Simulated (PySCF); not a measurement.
# C₆H₈FN₂+: a tour of settings

Aim: see how C₆H₈FN₂+ (`Cc1cncc(F)[n+]1C`) answers to the choice of functional, basis, grid and SCF options, and what happens with inputs that are wrong on purpose.

Programs: PySCF 2.14.0, with density-fitted response routines of our own. Each step states its level of theory. These are calculated values for one molecule, in the gas phase or a continuum, unless marked as measured. Atoms count from 0, in the outputs and in this text.

## Step 1: The molecule as given

17 atoms, charge 1, multiplicity 1; geometry from: GFN2-xTB.

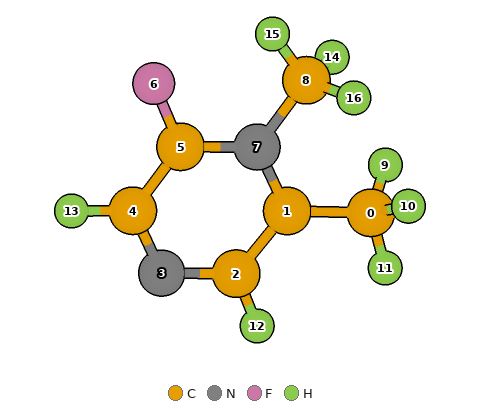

As it starts; carbon amber, nitrogen grey, fluorine pink, hydrogen green, atoms numbered.

## Step 2: NMR shieldings: PBE0/pcSseg-1 in dichloromethane

The job: settings as JSON, then the geometry in Å.

```
{"job": {"kind": "nmr", "xc": "PBE0", "basis": "pcSseg-1", "solvent": "dichloromethane", "pop": false, "scf": {"conv": 1e-07}}, "charge": 1, "multiplicity": 1}
C     -1.000585     1.729921     0.036821
C      0.092375     0.746850    -0.088282
C      1.412398     1.119892    -0.371510
N      2.398218     0.257932    -0.475446
C      2.143124    -1.024480    -0.312695
C      0.852466    -1.451922    -0.038529
F      0.560886    -2.721134     0.123206
N     -0.162943    -0.573179     0.076213
C     -1.501799    -1.030791     0.376105
H     -1.791892     1.535311    -0.688611
H     -1.457551     1.686991     1.026674
H     -0.625758     2.736302    -0.125380
H      1.669070     2.160106    -0.516195
H      2.960700    -1.726571    -0.396926
H     -2.188693    -0.719267    -0.411786
H     -1.527277    -2.115315     0.457265
H     -1.839735    -0.598615     1.319166
```

Method: GIAO PBE0/pcSseg-1 NMR shielding, non-relativistic, IEF-PCM dichloromethane.

On the command line:

```
$ OMP_NUM_THREADS=1 python probes_run.py task.json out
```

The driver reads the jobs from task.json and runs them one after another.

The log of the run:

```text
final grid: 143816 points
cycle   1  E = -441.9736099560  dE =  1.944e+00  |g| = 6.509e-01  |ddm| = 3.817e+00
cycle   2  E = -441.8289983618  dE =  1.446e-01  |g| = 1.080e+00  |ddm| = 1.280e+00
cycle   3  E = -442.0660211533  dE = -2.370e-01  |g| = 9.441e-02  |ddm| = 7.678e-01
cycle   4  E = -442.0673219989  dE = -1.301e-03  |g| = 5.364e-02  |ddm| = 1.009e-01
cycle   5  E = -442.0679371472  dE = -6.151e-04  |g| = 1.279e-02  |ddm| = 4.747e-02
cycle   6  E = -442.0679633312  dE = -2.618e-05  |g| = 3.919e-03  |ddm| = 1.043e-02
cycle   7  E = -442.0679662531  dE = -2.922e-06  |g| = 9.143e-04  |ddm| = 3.263e-03
cycle   8  E = -442.0679664479  dE = -1.949e-07  |g| = 3.109e-04  |ddm| = 9.913e-04
cycle   9  E = -442.0679664719  dE = -2.402e-08  |g| = 7.764e-05  |ddm| = 3.046e-04
converged SCF energy = -442.0679664719

GIAO shielding tensors (ppm)
atom      isotropic    diamagn.    paramagn.     s11        s22        s33       span
  0 C      166.924     248.920     -81.996    154.933    163.727    182.112     27.179
  1 C       28.984     260.416    -231.432    -40.064    -14.446    141.462    181.526
  2 C       31.850     251.685    -219.835    -68.132     25.152    138.531    206.662
  3 N     -146.604     330.845    -477.448   -533.493   -210.276    303.958    837.451
  4 C       44.318     253.070    -208.752    -39.233     26.562    145.624    184.857
  5 C       24.225     253.317    -229.092    -47.369     26.802     93.242    140.611
  6 F      266.910     473.486    -206.576    188.223    250.169    362.338    174.114
  7 N       33.949     341.663    -307.714    -94.702     -3.412    199.960    294.662
  8 C      151.575     247.999     -96.423    128.527    147.520    178.679     50.152
  9 H       28.638      28.845      -0.207     23.555     27.681     34.680     11.125
 10 H       28.654      28.847      -0.193     23.586     27.649     34.728     11.141
 11 H       28.320      28.405      -0.085     22.885     26.815     35.261     12.376
 12 H       22.043      30.252      -8.210     17.902     21.216     27.010      9.108
 13 H       22.059      27.078      -5.019     18.050     21.733     26.393      8.343
 14 H       27.628      29.532      -1.904     22.508     26.476     33.901     11.392
 15 H       26.551      29.110      -2.559     20.044     28.089     31.519     11.474
 16 H       27.649      29.479      -1.830     22.617     26.286     34.043     11.427
```

Wall time 43 s (1 thread of Arm Neoverse N1, shared host); peak memory 0.99 GiB.

The references, computed at this level on geometries of the same kind, shield at (ppm): ¹H TMS 31.69, ¹³C TMS 187.7, ¹⁹F CFCl3 174.2, ¹⁵N NH3 270.2. Their shielding less the atom's gives the shift. The references are single molecules in the same continuum, so shifts against H2O, NH3, PH3, H3PO4 or CFCl3 are not on the usual liquid scales and can be off by tens of ppm. Atoms listed in one row are averaged.

```csv
atoms,environment,σ (ppm),δ (ppm)
C5,aromatic carbon bearing fluorine,24.2,163.5
C1,substituted aromatic carbon next to a ring nitrogen,29.0,158.7
C2,aromatic CH next to a ring nitrogen,31.9,155.9
C4,aromatic CH next to a ring nitrogen,44.3,143.4
C8,methyl carbon bonded to N,151.6,36.2
C0,methyl carbon on an aromatic ring,166.9,20.8
H12,hydrogen on an aromatic CH next to a ring nitrogen,22.04,9.65
H13,hydrogen on an aromatic CH next to a ring nitrogen,22.06,9.64
"H14, H15, H16",hydrogen on a methyl carbon bonded to N,27.28,4.42
"H9, H10, H11",hydrogen on a methyl carbon on an aromatic ring,28.54,3.16
N3,pyridine-type ring nitrogen,-146.6,416.8
N7,cationic ring nitrogen,33.9,236.3
F6,aryl fluorine,266.9,-92.7
```

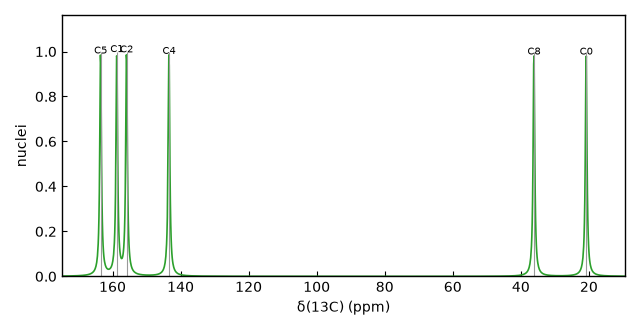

¹³C lines at the computed shifts, without couplings. Lines are broadened to a width of 0.57 ppm (Lorentzian).

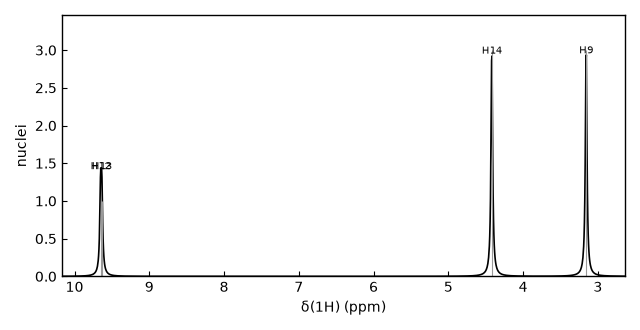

¹H lines at the computed shifts, without couplings. Lines are broadened to a width of 0.03 ppm (Lorentzian).

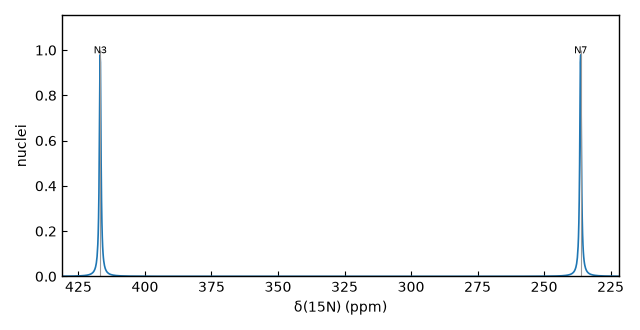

¹⁵N lines at the computed shifts, without couplings. Lines are broadened to a width of 0.72 ppm (Lorentzian).

Ring of atoms C1, C2, N3, C4, C5, N7: NICS(0) -7.2, NICS(1) -10.2, NICS(1)zz -24.3 ppm (means of both faces).

## Step 3: NMR shieldings: mPW1PW91/ANO-RCC-VDZP

Settings changed since step 2:

```diff
@@ -1,2 +1,2 @@
-{"job": {"kind": "nmr", "xc": "PBE0", "basis": "pcSseg-1", "solvent": "dichloromethane", "pop": false, "scf": {"conv": 1e-07}}, "charge": 1, "multiplicity": 1}
+{"job": {"kind": "nmr", "xc": "mPW1PW91", "basis": "ANO-RCC-VDZP", "pop": true, "grid": 3}, "charge": 1, "multiplicity": 1}
 C     -1.000585     1.729921     0.036821
```

With the program's defaults for keys left out, this is: GIAO mPW1PW91/ANO-RCC-VDZP NMR shielding, non-relativistic, gas phase.

The log of the run:

```text
coarse grid: 14688 points
cycle   1  E = -442.4573186314  dE =  2.044e+00  |g| = 6.919e-01  |ddm| = 5.910e+00
cycle   2  E = -442.2230950719  dE =  2.342e-01  |g| = 1.262e+00  |ddm| = 1.821e+00
cycle   3  E = -442.5648031356  dE = -3.417e-01  |g| = 1.205e-01  |ddm| = 1.167e+00
cycle   4  E = -442.5668688926  dE = -2.066e-03  |g| = 7.548e-02  |ddm| = 1.738e-01
cycle   5  E = -442.5681541093  dE = -1.285e-03  |g| = 1.753e-02  |ddm| = 8.147e-02
cycle   6  E = -442.5682101919  dE = -5.608e-05  |g| = 5.067e-03  |ddm| = 1.724e-02
cycle   7  E = -442.5682155261  dE = -5.334e-06  |g| = 1.532e-03  |ddm| = 5.729e-03
final grid: 205240 points
cycle   8  E = -442.5607739206  dE = -6.323e-05  |g| = 6.021e-03  |ddm| = 4.846e-02
cycle   9  E = -442.5607695356  dE =  4.385e-06  |g| = 7.470e-03  |ddm| = 1.272e-02
cycle  10  E = -442.5607826456  dE = -1.311e-05  |g| = 1.752e-03  |ddm| = 8.402e-03
cycle  11  E = -442.5607834253  dE = -7.797e-07  |g| = 3.047e-04  |ddm| = 2.060e-03
cycle  12  E = -442.5607834429  dE = -1.758e-08  |g| = 1.886e-04  |ddm| = 4.797e-04
cycle  13  E = -442.5607834505  dE = -7.627e-09  |g| = 3.109e-05  |ddm| = 1.817e-04
cycle  14  E = -442.5607834507  dE = -1.672e-10  |g| = 1.431e-05  |ddm| = 3.649e-05
converged SCF energy = -442.5607834507

GIAO shielding tensors (ppm)
atom      isotropic    diamagn.    paramagn.     s11        s22        s33       span
  0 C      173.393     247.105     -73.712    164.478    169.239    186.461     21.983
  1 C       37.793     254.242    -216.449    -28.295     -3.297    144.971    173.266
  2 C       38.184     253.982    -215.797    -62.654     32.630    144.578    207.231
  3 N     -159.674     321.180    -480.854   -585.456   -207.332    313.766    899.222
  4 C       49.614     252.809    -203.196    -33.783     30.395    152.229    186.012
  5 C       32.320     253.888    -221.569    -33.113     31.778     98.293    131.406
  6 F      288.936     467.430    -178.494    208.740    274.503    383.564    174.824
  7 N       46.465     321.166    -274.701    -77.644     11.891    205.149    282.793
  8 C      157.896     243.585     -85.689    137.551    152.106    184.032     46.481
  9 H       29.043      30.668      -1.625     24.086     28.277     34.766     10.680
 10 H       29.057      30.671      -1.614     24.117     28.248     34.807     10.690
 11 H       28.528      29.970      -1.443     23.086     27.457     35.040     11.954
 12 H       21.858      31.908     -10.050     18.193     20.462     26.919      8.726
 13 H       21.822      29.324      -7.501     18.487     20.840     26.140      7.653
 14 H       28.047      30.146      -2.099     23.066     27.134     33.940     10.875
 15 H       26.726      29.191      -2.466     20.185     28.479     31.513     11.327
 16 H       28.075      30.098      -2.023     23.181     26.948     34.097     10.916
```

It took 92 s on 1 thread of Arm Neoverse N1, shared host; peak memory 0.88 GiB.

In short: δ C5 157.5, C1 152.0, C2 151.6, C4 140.2, H13 9.99, H12 9.95 ppm.

## Step 4: Excited states and response: CAM-B3LYP/def2-SVPD

Settings changed since step 3:

```diff
@@ -1,2 +1,2 @@
-{"job": {"kind": "nmr", "xc": "mPW1PW91", "basis": "ANO-RCC-VDZP", "pop": true, "grid": 3}, "charge": 1, "multiplicity": 1}
+{"job": {"kind": "uv", "xc": "CAM-B3LYP", "basis": "def2-SVPD", "nstates": 25, "ntriplets": 2, "tda": false, "scf": {"damp": 0.2, "guess": "atom"}}, "charge": 1, "multiplicity": 1}
 C     -1.000585     1.729921     0.036821
```

Level: TDDFT CAM-B3LYP/def2-SVPD, vertical, gas phase, core orbitals frozen in the response.

The log of the run:

```text
damping 0.20 in the first 6 cycles
final grid: 143816 points
cycle   1  E = -441.8556236973  dE =  3.777e+00  |g| = 8.522e-01  |ddm| = 1.145e+01
cycle   2  E = -441.9325622194  dE = -7.694e-02  |g| = 6.428e-01  |ddm| = 5.779e+00
cycle   3  E = -441.9454148900  dE = -1.285e-02  |g| = 5.998e-01  |ddm| = 4.246e+00
cycle   4  E = -441.9447096251  dE =  7.053e-04  |g| = 6.009e-01  |ddm| = 4.275e+00
cycle   5  E = -441.9428232375  dE =  1.886e-03  |g| = 6.116e-01  |ddm| = 4.353e+00
cycle   6  E = -441.8193566820  dE =  1.235e-01  |g| = 9.498e-01  |ddm| = 6.092e+00
cycle   7  E = -441.5101377850  dE =  3.092e-01  |g| = 1.513e+00  |ddm| = 7.927e+00
cycle   8  E = -442.0258362178  dE = -5.157e-01  |g| = 6.497e-02  |ddm| = 3.896e+00
cycle   9  E = -442.0260996609  dE = -2.634e-04  |g| = 6.092e-02  |ddm| = 2.105e-01
cycle  10  E = -442.0268774284  dE = -7.778e-04  |g| = 5.906e-03  |ddm| = 1.114e-01
cycle  11  E = -442.0268869178  dE = -9.489e-06  |g| = 2.538e-03  |ddm| = 1.488e-02
cycle  12  E = -442.0268891556  dE = -2.238e-06  |g| = 5.544e-04  |ddm| = 8.959e-03
cycle  13  E = -442.0268893196  dE = -1.640e-07  |g| = 3.436e-04  |ddm| = 3.510e-03
cycle  14  E = -442.0268893551  dE = -3.553e-08  |g| = 7.841e-05  |ddm| = 9.784e-04
cycle  15  E = -442.0268893603  dE = -5.169e-09  |g| = 4.816e-05  |ddm| = 3.642e-04
cycle  16  E = -442.0268893615  dE = -1.152e-09  |g| = 1.496e-05  |ddm| = 1.909e-04
cycle  17  E = -442.0268893616  dE = -1.301e-10  |g| = 7.361e-06  |ddm| = 7.018e-05
converged SCF energy = -442.0268893616

Static polarisability (au): isotropic 78.347, principal 48.610 87.592 98.838

Singlet excitations
state   eV       nm        f      main configurations
  1   4.0044    309.6   0.00237   H-1->L 0.98
  2   4.8782    254.2   0.17967   H->L 0.95
  3   5.4413    227.9   0.00003   H-1->L+1 0.99
  4   6.4490    192.3   0.06362   H->L+1 0.77, H-2->L 0.22
  5   7.4208    167.1   0.48131   H-2->L 0.75, H->L+1 0.20
  6   7.8012    158.9   0.00122   H-3->L 0.47, H-5->L 0.43
  7   8.0362    154.3   0.00141   H->L+2 0.91
  8   8.2120    151.0   0.00095   H-3->L 0.48, H-5->L 0.45
  9   8.2481    150.3   0.32418   H-2->L+1 0.87
 10   8.5469    145.1   0.00536   H-1->L+2 0.71, H-4->L 0.13, H-1->L+3 0.09
 11   8.6068    144.1   0.03570   H-4->L 0.72, H-1->L+2 0.09
 12   8.7007    142.5   0.00030   H-7->L 0.51, H-8->L 0.27
 13   8.9438    138.6   0.00077   H-8->L 0.55, H-7->L 0.29
 14   9.0227    137.4   0.00189   H->L+3 0.67, H->L+7 0.10, H->L+4 0.09
 15   9.1546    135.4   0.00681   H-6->L 0.85
 16   9.1771    135.1   0.01144   H-5->L+1 0.42, H-3->L+1 0.19, H-7->L+1 0.09
 17   9.3145    133.1   0.03705   H-1->L+3 0.57, H-1->L+7 0.16, H-1->L+2 0.09
 18   9.3759    132.2   0.00054   H-9->L 0.62, H-3->L+1 0.19
 19   9.4797    130.8   0.00036   H->L+4 0.72, H->L+3 0.11
 20   9.5859    129.3   0.00064   H-1->L+8 0.36, H-3->L+1 0.20, H-9->L 0.11
 21   9.6920    127.9   0.00023   H-10->L 0.44, H-5->L+1 0.23, H-3->L+1 0.18
 22   9.9036    125.2   0.00548   H-1->L+4 0.52, H-4->L+1 0.16, H->L+5 0.09
 23   9.9060    125.2   0.00373   H->L+5 0.55, H->L+7 0.10
 24   9.9315    124.8   0.01392   H-4->L+1 0.64, H-1->L+4 0.17
 25   9.9577    124.5   0.00046   H-10->L 0.45, H-5->L+1 0.17, H-3->L+1 0.14

Triplet excitations (Tamm-Dancoff, eV): 3.2258 3.3560
```

It took 3.1 min on 1 thread of Arm Neoverse N1, shared host; peak memory 1.2 GiB.

Frontier orbitals and where they lie:

```csv
orbital,eV,atoms
HOMO−3,-17.57,"C0 33 %, H11 14 %, C8 13 %"
HOMO−2,-16.30,"N7 26 %, N3 22 %, C8 13 %"
HOMO−1,-14.37,"N3 61 %, C2 10 %, C4 10 %"
HOMO,-14.16,"C2 19 %, C4 18 %, C1 17 %"
LUMO,-6.28,"N3 24 %, N7 20 %, C1 15 %"
LUMO+1,-4.83,"C2 19 %, C5 18 %, C4 17 %"
LUMO+2,-3.11,"C8 18 %, C5 17 %, C1 12 %"
```

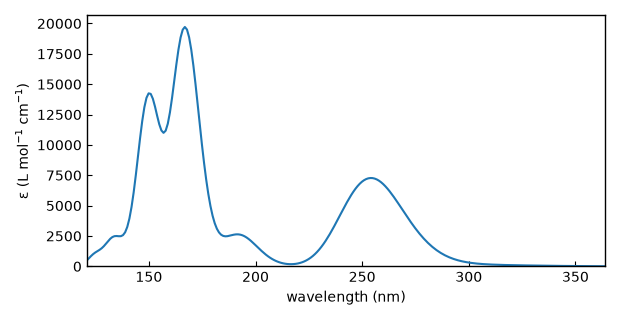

Absorption spectrum: each of the 25 states is a Gaussian band of 0.4 eV half-width at 1/e. Beyond the last state computed it falls off for lack of states.

Ground-state properties from the same run:

```csv
property,computed
polarisability (Å³),11.61
HOMO–LUMO gap (eV),7.88
−ε(HOMO) (eV),14.16
```

(Part 1 of 2 ends here.)
